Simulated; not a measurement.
# Single-point calculation of C₅HF₂N

- system: C₅HF₂N, SMILES FC#CF.C#CC#N
- method: r2SCAN0/pcseg-1, RKS

The geometry comes from this level: GFN2-xTB.

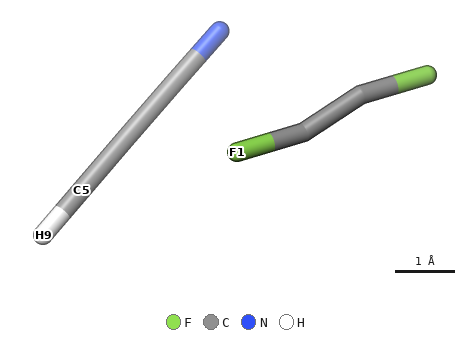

**Figure 1.** The input geometry (stick view, seen at an oblique angle; atoms are numbered from 1 in the order of the input). Bond lengths as drawn: C–C 1.20 to 1.36 Å, C–F 1.28 to 1.29 Å, C–H 1.05 Å and C–N 1.15 Å.

### Input file
```yaml
crystal:
  periodic: [false, false, false]
  atoms:
    - symbol: F
      position_ang: [-1.700360, 0.568610, 0.174480]
    - symbol: C
      position_ang: [-1.457040, 0.478680, -1.086350]
    - symbol: C
      position_ang: [-1.399720, 0.068780, -2.210630]
    - symbol: F
      position_ang: [-1.164100, -0.016820, -3.468160]
    - symbol: C
      position_ang: [1.044690, 0.520340, 2.367410]
    - symbol: C
      position_ang: [1.148230, -0.175780, 1.390460]
    - symbol: C
      position_ang: [1.250050, -0.958880, 0.277480]
    - symbol: "N"
      position_ang: [1.325150, -1.612000, -0.663860]
    - symbol: H
      position_ang: [0.953080, 1.127050, 3.219170]
basis:
  gaussian:
    orbitals: pcseg-1.json
hamiltonian:
  xc: {name: r2SCAN0}
```

Hardware: 1 thread of Intel Xeon @ 2.50GHz (Skylake/Cascade Lake), 189 GiB of memory available, shared host.

Run as:
```bash
dft run input.yaml --threads 1 --pin off --max-ram 2610MiB --events-out events.jsonl --progress --plain --runs-dir runs
```

### Log
```
Functional definition: r2SCAN0
  name "r2SCAN0"
  parameter a = 0.25
  parameter k0 = 0.174
  parameter k1 = 0.065
  parameter a1 = 4.9479
  exchange = (1 - a)*r2scan_x(k0 = k0, k1 = k1, a1 = a1) + a*exact_x
  correlation = r2scan_c
1330 factors; their error is unknown
mean field evaluation 1: about -12101.9988 eV, gradient 4.4e1 eV
mean field evaluation 2: about -12101.1412 eV, gradient 4.9e1 eV
mean field evaluation 4: about -12106.5415 eV, gradient 2.2e0 eV
mean field evaluation 8: about -12106.5586 eV, gradient 1.4e-1 eV
mean field evaluation 16: about -12106.5763 eV, gradient 2.6e-4 eV
mean field -12106.57627971 eV, -444.9084721473 hartree, gradient 4.6e-5 eV, S^2 0.000000; 0 other end points of the search recorded, 0 dependent functions left out
reference -12106.57628635 eV, -444.9084723911 hartree; 28, 28 occupied and 89, 89 virtual orbitals, 1330 factors
Total energy: -12106.57628635 eV, -444.9084723911 hartree
```

### Summary

- outcome: converged
- total energy: −444.908472 hartree
- basis functions: 117
- SCF solution under orbital rotations: stable
- wall time: 9.3 s
- peak memory: 0.25 GiB
